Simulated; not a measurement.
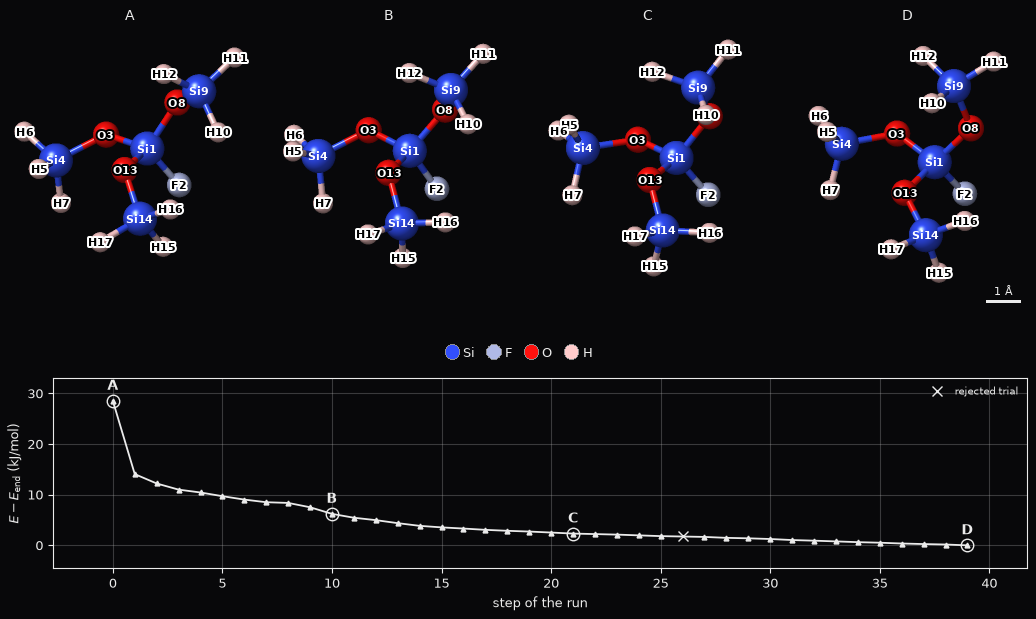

Frames of a relaxation of Si₄H₉O₃F, marked on the history of the run. A ball-and-stick model, seen from a free direction.

The run prepares the start of a later molecular dynamics calculation, from a guessed geometry.

The calculation used an electronic-structure code, RKS CAM-B3LYP-D4/STO-3G. (no spin polarisation; force threshold 0.02 eV/Å; at most 40 steps)

Question: Describe the path.

Answer: The relaxation stopped without meeting its thresholds, so the last structure isn't shown to be converged. It used up its limit of 40 steps. The energy falls by 28.5 kJ/mol in 38 accepted moves (39 points after the start). Largest force component: 2.1 eV/Å at the start, 0.041 eV/Å at the end. The line search rejected the trial step at point 26 of the run, counted from 0. The atom that moves furthest after the best rigid fit is H10 (2.11 Å). By element the largest moves are H 2.11 Å, O 0.96 Å, Si 0.73 Å, F 0.50 Å. Near-neighbour distances that change, for instance: Si1–F2 1.590 → 1.616 Å, Si1–O8 1.679 → 1.653 Å, Si1–O13 1.679 → 1.658 Å, Si14–H15 1.460 → 1.445 Å. Bond angles that change, for instance: Si1–O3–Si4 125.0° → 119.7°, O3–Si1–O13 109.5° → 104.7°, F2–Si1–O8 109.5° → 105.1°. Among other motions, groups turn about Si1–O8 by about 90°, O13–Si14 by about 45°, Si1–O13 by about 40°. From step 0 to 10: H16 moves most (0.85 Å), energy −22.3 kJ/mol. From step 10 to 21: H5 moves most (0.95 Å), energy −3.89 kJ/mol. From step 21 to 39: H12 moves most (1.04 Å), energy −2.32 kJ/mol.

```
step  E − E(0), kJ/mol  largest force component, eV/Å  note
   0              0.00                         2.1181      
   1            -14.47                         1.0303      
   2            -16.32                         0.2751      
   3            -17.53                         0.0834      
   4            -18.10                         0.2319      
   5            -18.83                         0.1386      
   6            -19.50                         0.1052      
   7            -20.02                         0.1042      
   8            -20.16                         0.3091      
   9            -21.02                         0.1399      
  10            -22.32                         0.0322      
  12            -23.56                         0.1671      
  13            -24.16                         0.1211      
  15            -24.99                         0.1247      
  16            -25.22                         0.1184      
  18            -25.67                         0.1281      
  19            -25.81                         0.1665      
  21            -26.22                         0.1298      
  22            -26.31                         0.1181      
  24            -26.57                         0.0463      
  25            -26.71                         0.0507      
  27            -26.88                         0.0487      
  28            -27.06                         0.0948      
  30            -27.29                         0.1050      
  31            -27.49                         0.0732      
  33            -27.76                         0.0810      
  34            -27.91                         0.1019      
  36            -28.18                         0.0625      
  37            -28.28                         0.0855      
  39            -28.54                         0.0414
```

Limits of the set-up: STO-3G is a minimal basis, so the numbers are rough.

The CAM-B3LYP-D4/STO-3G relaxation behind this (17 atoms in its input) lasted 5.8 min of wall time on one thread of Arm Neoverse V1, with a peak memory of 0.24 GiB. Launch command: `dft run input.yaml --threads 1 --pin off --max-ram 2048MiB --backend cpu --events-out ev --progress --plain --runs-dir out`. The host was shared, so the time is rough. The program was a development build.
